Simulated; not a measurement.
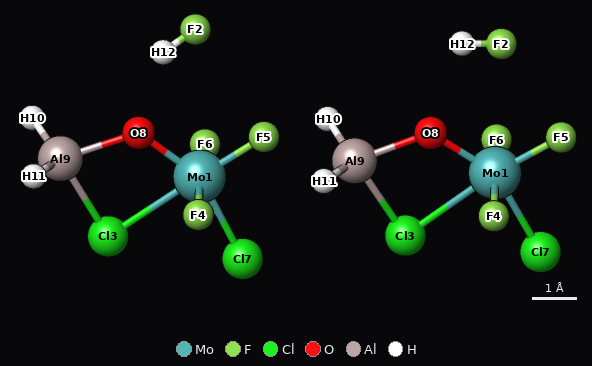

Two geometries of MoAlH₃OCl₂F₄, drawn at one scale. One is the start of a relaxation, the other its converged end. Style: ball-and-stick. Shown at a tilt.

These are results of RKS PBE/def2-SVP, not measurements. Set-up: no spin polarisation; force threshold 0.03 eV/Å; at most 50 steps.

Which one is relaxed?

Answer. The left one is the relaxed one. The run prepares an end point of a later path (reaction) calculation, from a guessed geometry. Over 11 accepted moves (14 points after the start) the energy falls by 1.64 kcal/mol. The largest force component goes from 0.87 to 0.018 eV/Å. The line search rejected the trial steps at points 3, 7, 11 of the run. F2 moves most after the best rigid fit: 0.43 Å. Largest moves by element: F 0.43 Å, H 0.26 Å, Cl 0.17 Å, O 0.15 Å, Mo 0.10 Å, Al 0.07 Å. Some distances before and after: Mo1–F2 2.977 → 3.397 Å, Mo1–O8 1.822 → 1.787 Å, O8–Al9 1.901 → 1.919 Å, Mo1–Cl3 2.651 → 2.633 Å. Bond angles that change, for instance: Cl3–Mo1–F5 173.6° → 178.5°, F5–Mo1–O8 111.3° → 106.4°, F5–Mo1–Cl7 96.0° → 100.0°.

Limits of the set-up: the start holds two separate molecules, 2.2 Å apart at their closest, whose relative position is a soft coordinate and is computed without a dispersion correction.

Time and hardware: the PBE/def2-SVP relaxation behind this (12 atoms in its input) took 64 s of wall time on 4 threads of Arm Neoverse V2, with a peak memory of 0.29 GiB. Launch command: `dft run input.yaml --threads 4 --pin off --max-ram 5120MiB --backend cpu --events-out ev --progress --plain --runs-dir out`. The host was shared with other jobs. The program was a development build.
